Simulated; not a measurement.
## Single-point calculation of MoO₃ (charge +1)

- system: MoO₃, charge +1, multiplicity 2
- method: HF/3-21G, UHF

The geometry was optimised with HF/3-21G.

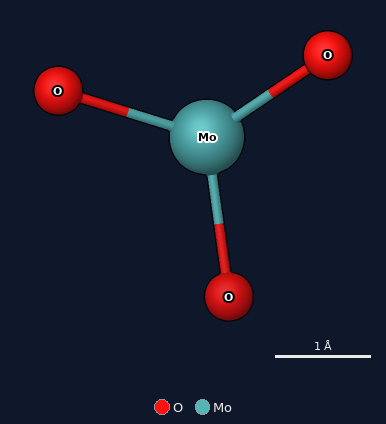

**Figure 1.** The structure (ball-and-stick view, seen at a tilt). Sticks mark near contacts. Bond lengths as drawn: Mo–O 1.70 Å.

## Results in brief

| quantity | value |
| --- | --- |
| outcome | converged |
| total energy | −4179.678573 hartree |
| basis functions | 66 |
| ⟨S²⟩ | 2.216 |
| SCF solution under orbital rotations | stable |
| hardware | 1 thread of Intel Xeon (Sapphire Rapids), 16 GiB of memory available, shared host |
| wall time | 31 s |
| peak memory | 0.21 GiB |

⟨S²⟩ is 2.22 against 0.75 for a pure state: the solution is spin-contaminated.

## Input file
```yaml
basis:
  gaussian:
    orbitals: 3-21G.json
crystal:
  periodic: [false, false, false]
  atoms:
    - {symbol: O, position_ang: [-1.018675, -0.190435, 1.284122]}
    - {symbol: Mo, position_ang: [-0.092235, -0.239546, -0.141406]}
    - {symbol: O, position_ang: [1.541157, -0.663921, 0.070183]}
    - {symbol: O, position_ang: [-0.374548, 1.033602, -1.233299]}
total_charge: 1
magnetization:
  spin_polarized: true
  initial_magnetization: 1
hamiltonian:
  xc: hf
```

Run as:
```bash
dft run molecule.yaml --threads 1 --pin off --max-ram 3480MiB --events-out events.jsonl --progress --plain --runs-dir runs
```

## Log
```
Functional definition: HF
  name "HF"
  exchange = exact_x
  correlation = 0
732 factors; integrals over basis functions are off by at most 2.0e-4 eV
mean field evaluation 1: about -113714.6122 eV, gradient 6.2e1 eV
mean field evaluation 2: about -113714.6957 eV, gradient 6.2e1 eV
mean field evaluation 4: about -113731.6977 eV, gradient 1.1e1 eV
mean field evaluation 8: about -113733.6507 eV, gradient 2.0e0 eV
mean field evaluation 16: about -113734.3981 eV, gradient 2.9e0 eV
mean field evaluation 32: about -113681.5878 eV, gradient 1.1e2 eV
mean field evaluation 64: about -113675.3888 eV, gradient 9.7e1 eV
mean field evaluation 96: about -113688.4420 eV, gradient 9.0e1 eV
mean field evaluation 128: about -113732.8894 eV, gradient 2.0e-1 eV
mean field evaluation 160: about -113729.6359 eV, gradient 4.3e0 eV
mean field evaluation 192: about -113723.8521 eV, gradient 9.8e0 eV
mean field evaluation 224: about -113734.2694 eV, gradient 9.2e-1 eV
mean field evaluation 256: about -113729.8934 eV, gradient 6.2e0 eV
mean field evaluation 288: about -113732.6989 eV, gradient 3.7e0 eV
mean field evaluation 320: about -113734.8396 eV, gradient 2.6e-2 eV
mean field evaluation 352: about -113734.8422 eV, gradient 3.8e-2 eV
mean field evaluation 384: about -113734.8451 eV, gradient 1.4e-1 eV
mean field evaluation 416: about -113733.4748 eV, gradient 4.0e0 eV
mean field evaluation 448: about -113734.8425 eV, gradient 1.8e-1 eV
mean field evaluation 480: about -113734.7590 eV, gradient 4.5e-1 eV
mean field evaluation 512: about -113731.5820 eV, gradient 5.9e0 eV
mean field evaluation 544: about -113730.2039 eV, gradient 9.2e0 eV
mean field evaluation 576: about -113734.4191 eV, gradient 2.2e0 eV
mean field evaluation 608: about -113721.0203 eV, gradient 2.8e1 eV
mean field evaluation 640: about -113732.8668 eV, gradient 2.0e0 eV
mean field evaluation 672: about -113733.6272 eV, gradient 8.2e-1 eV
mean field evaluation 704: about -113728.0039 eV, gradient 5.9e0 eV
mean field evaluation 736: about -113731.3550 eV, gradient 6.4e0 eV
mean field evaluation 768: about -113727.4993 eV, gradient 6.5e0 eV
mean field evaluation 800: about -113725.9406 eV, gradient 3.1e1 eV
mean field evaluation 832: about -113727.1211 eV, gradient 6.6e0 eV
mean field evaluation 864: about -113734.5883 eV, gradient 2.7e-1 eV
mean field evaluation 896: about -113719.6602 eV, gradient 4.5e1 eV
mean field -113734.84803034 eV, -4179.6785728660 hartree, gradient 5.7e-6 eV, S^2 2.215916; 11 other end points of the search recorded, 0 dependent functions left out
reference -113734.84803034 eV, -4179.6785728660 hartree; 33, 32 occupied and 33, 34 virtual orbitals, 732 factors
Total energy: -113734.84803034 eV, -4179.6785728660 hartree
```
